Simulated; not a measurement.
# Layer-resolved density of states of Au(331)

The density of states of Au(331), projected onto the atoms of each layer (PBE, 22 × 10 k-points in the plane). Symbols along the top name the layers, the dashed line is the Fermi level. The brightest or darkest 1 % of values share one colour.

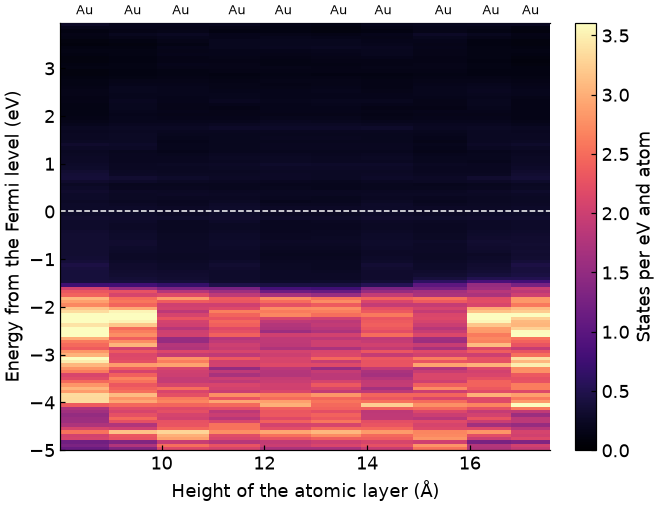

Within 1 eV of the Fermi level the lowest layer holds 0.31 states per eV and atom, the topmost 0.29 and the middle one 0.23. Near the lower face the layers keep the bulk's spacing, near the upper one they are relaxed. Spin–orbit coupling is left out.

Values given without a source come from calculations.

Cost of the run (SCF and DOS, PBE, Au, 10 atoms, k-mesh 22×10×1, cutoff 420 eV): 5 min of wall time on 4 threads of Arm Neoverse V1, shared host.
